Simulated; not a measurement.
# Which axis? Three views of PtC

PtC in the trigonal space group R3m; a = 3.023 Å and c = 8.630 Å. The picture shows the structure after relaxing cell and atoms with PBEsol.

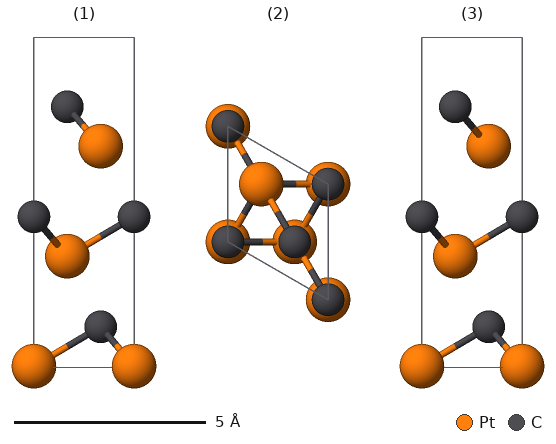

## Read from the plot

1. Which panel looks down c?

## Answers

1. Panel (2). Down c the outline of a hexagonal cell is a rhombus with angles of 60° and 120°, 3.02 Å on a side. The other two show rectangles of 2.62 by 8.63 Å, since a and b make an angle of 120° and so one of them is seen foreshortened.

Atoms that lie behind one another merge in such a view: the 12 balls drawn show at 8 places down a, 8 places down b and 6 places down c.

The structure was constructed for the calculation and doesn't come from an experiment.

Cost of the run (cell relaxation, PBEsol, PtC, 2 atoms, k-mesh 16×16×16, cutoff 420 eV): 34 s of wall time on 4 threads of Arm Neoverse V2, shared host.
